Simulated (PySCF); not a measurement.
```xyz
17
charge 0, multiplicity 1
C     0.0963    2.5790   -0.6567
N    -0.6768    1.3564   -0.6598
Si   -0.0766   -0.2091   -0.6519
Si   -1.7053   -1.7233   -1.5420
O     0.6534   -0.4390    0.8925
Si    2.0596   -1.0911    1.4675
H     1.1554    2.2843   -0.7950
H    -0.1592    3.2313   -1.4654
H     0.0111    3.1063    0.3278
H    -1.6939    1.5637   -0.1650
H     0.7884   -0.0026   -1.8376
H    -2.9635   -1.4270   -0.8489
H    -1.7392   -1.4794   -3.1150
H    -1.4663   -3.1489   -1.0230
H     2.2877   -0.1478    2.5900
H     3.0239   -1.2506    0.2084
H     1.6787   -2.3743    2.0448
```

Geometry: a frame of a GFN2-xTB molecular-dynamics simulation, not a minimum.

Work out the structure from the coordinates.

Formula CH11NOSi3. As SMILES it reads `CN[Si@H]([SiH3])O[SiH3]`. It has no ring. Among its groups: Si–H bond, Si–O bond, Si–N bond. Coordination, clear cases only: 1 C tetrahedral; 1 Si tetrahedral; 1 O bent.

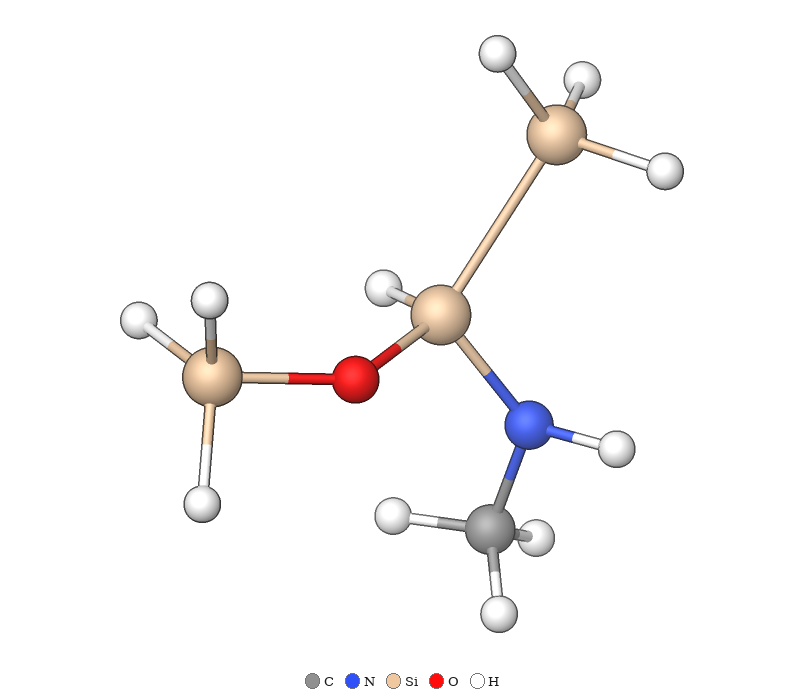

Timing: the PBE0/pcSseg-1 NMR shielding run behind this (17 atoms in its input) took 66 s on one thread (processor not recorded).
